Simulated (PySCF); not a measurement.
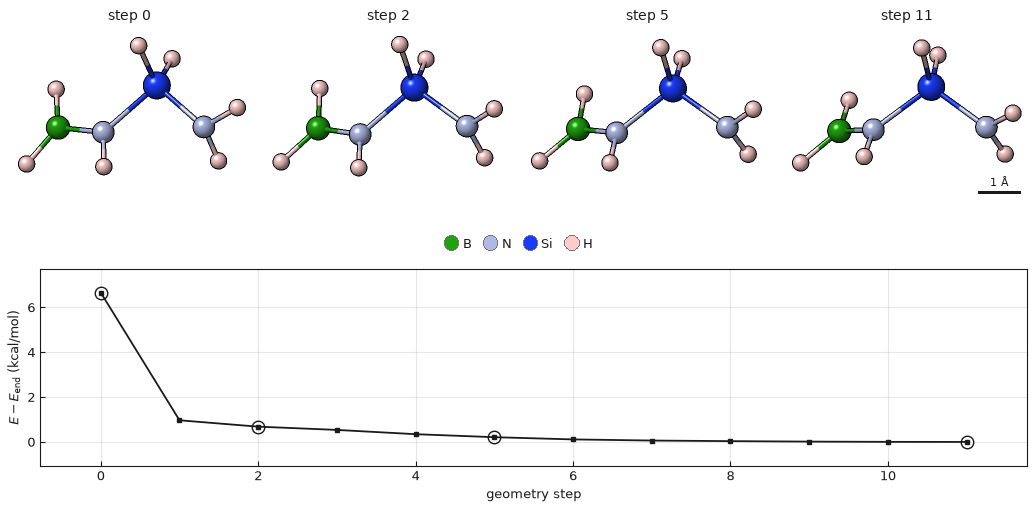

Frames of a relaxation of BSiN₂H₇, marked on the history of the run. The picture is a ball-and-stick view, seen at a tilt.

The start comes from GFN2-xTB. Its atoms were then displaced at random by about 0.01 Å.

Computed with PySCF, PBE0-D3(BJ)/def2-SVP geometry optimisation, gas phase. 

Describe the path.

The energy falls by 6.66 kcal/mol in 11 geometry steps. The largest move after the best rigid fit is that of an H atom, 0.58 Å. By element the largest moves are H 0.58 Å, N 0.24 Å, B 0.15 Å, Si 0.11 Å. Some distances before and after: B–H 1.145 → 1.211 Å, H–Si 1.440 → 1.492 Å, B–H 1.166 → 1.211 Å, H–Si 1.459 → 1.494 Å. Bond angles that change, for instance: N–Si–N 101.8° → 109.3°, H–N–H 106.9° → 111.6°, Si–N–H 116.9° → 120.3°. Among other motions, groups turn about N–Si by about 30°, N–Si by about 20°. The run took 30 s on 1 thread of Arm Neoverse V1, on a shared host. From step 0 to 2: an H atom moves most (0.22 Å), energy −5.97 kcal/mol. From step 2 to 5: H atoms move most (0.25 Å), energy −0.47 kcal/mol. From step 5 to 11: H atoms move most (0.22 Å), energy −0.21 kcal/mol.
